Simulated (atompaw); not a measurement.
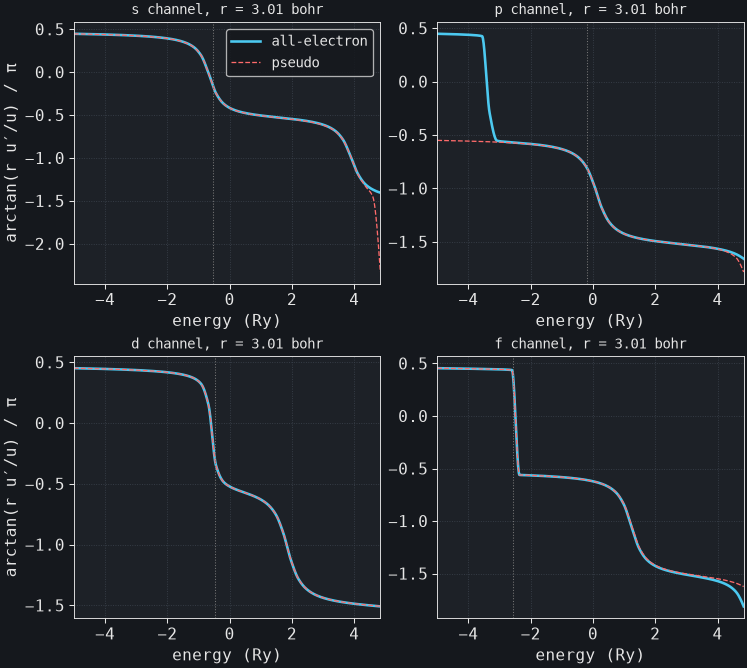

Unwrapped phase arctan(r u′/u) in units of π against energy, all-electron (solid) and pseudo (dashed); the pseudo phase is matched to the all-electron one at the reference energy. Here u = r R(r). A near-vertical step is a level narrower than the spacing of the points behind the curves. The dotted line marks the reference energy of the channel.

Atompaw 4.2.0.5 input:

```
W 74
GGA-PBE scalarrelativistic loggrid 2001 logderivrange -5 5 251
6 6 5 4 0 0
6 0 1.75
6 1 0
5 2 4
0 0 0
c
c
c
c
c
v
c
c
c
c
v
c
c
v
v
3
3.00 2.20 2.35 2.08
y
3.9
n
y
3.1
n
y
0.05
n
y
-1.35
n
custom rrkj gramschmidtortho besselshape
bessel
3.00
3.00
3.00
3.00
1.85
1.85
1.00
1.00
```

> Give the range of good agreement (0.05 rad in phase) for each channel.

s: up to about 4.3 Ry; p: between about -3.1 and 4.4 Ry; d: over the whole range drawn; f: up to about 3.8 Ry.

> What does the plot say about ghosts?

Going away from the reference energies, the phases part by more than π/2 in: s at about 4.8 Ry (above its reference energy, pseudo phase lower); p at about -3.4 Ry (below its reference energy, pseudo phase lower, at the 5p core level, which only the all-electron atom has). Such a step is either a state that only one of the two atoms has or an ordinary level shifted in energy. The separate test gives: no ghost state below the valence levels in the s, p, d, f channels.

Cost: the run behind this took 14 s of wall time on one thread (processor not recorded).
